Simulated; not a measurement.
# Relaxation around Zr on the B site in BN

Zr on the B site in BN, a crystal with space group F4̄3m: neutral, in a supercell of 128 atoms whose total spin moment was set to 1 μB. The atoms were relaxed with r²SCAN.

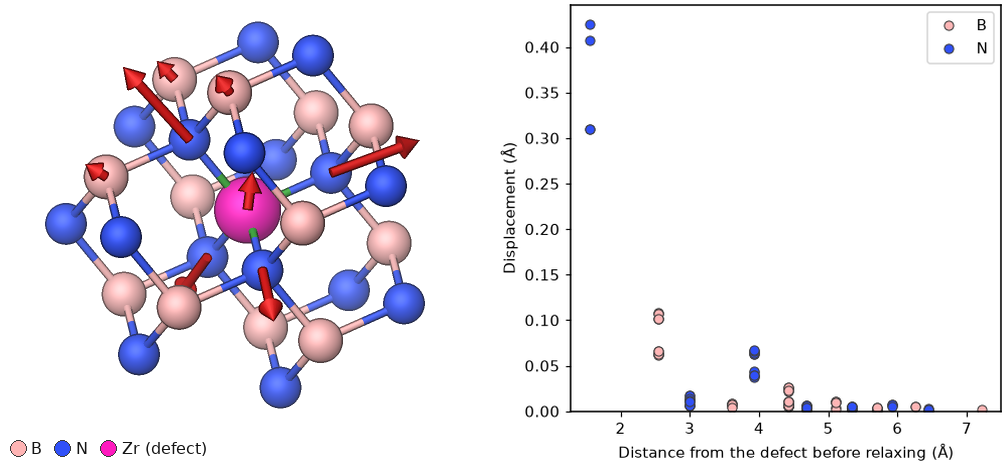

Left: the surroundings of the defect before relaxing, with arrows 4 times as long as the displacements. Right: how far each other atom moves.

The nearest neighbours of the Zr atom are four N. Their distance from it grows from 1.56 to 1.93 Å on average. They don't all do so alike: afterwards they lie between 1.89 and 1.97 Å away. Zr itself leaves the site's centre by 0.16 Å. The largest displacement of another atom is 0.43 Å; beyond 5.1 Å, half the shortest distance between a defect and its periodic image, no atom moves by more than 0.01 Å.

The run (relaxation of atoms, r2SCAN, spin-polarised, ZrB63N64, 128 atoms, k-mesh 1×1×1, cutoff 500 eV) took 11 min on 4 threads of Arm Neoverse V2, shared host.
